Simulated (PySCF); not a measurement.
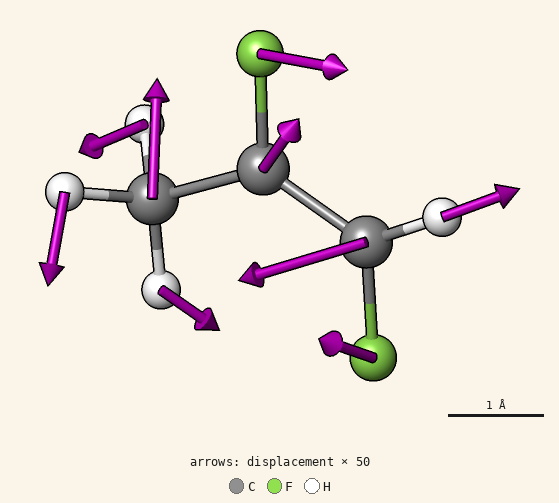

This is a relaxation of C3H4F2. The starting structure is drawn; purple arrows show the displacements, 50 times their true length. The two geometries are superimposed by the best rigid fit.

A ball-and-stick model, seen from a free direction.

The start comes from GFN2-xTB. Its atoms were then displaced at random by about 0.01 Å.

All numbers below come from PBE0-D3(BJ)/def2-SVP geometry optimisation, gas phase in PySCF. 

Question: Describe the change and its energy.

Answer: After 9 geometry steps the energy has fallen by 0.100 eV. The atom that moves furthest after the best rigid fit is a C atom (0.031 Å). Largest moves by element: C 0.031 Å, F 0.025 Å, H 0.021 Å. Among the contacts that change: C–H 1.049 → 1.092 Å, C–H 1.065 → 1.097 Å, C–F 1.355 → 1.334 Å, C–C 1.354 → 1.333 Å. Bond angles that change, for instance: C–C–F 118.3° → 121.1°, C–C–H 108.1° → 110.4°, H–C–H 111.2° → 109.0°. The run took 24 s on 1 thread of Arm Neoverse V1, with other jobs on the host.
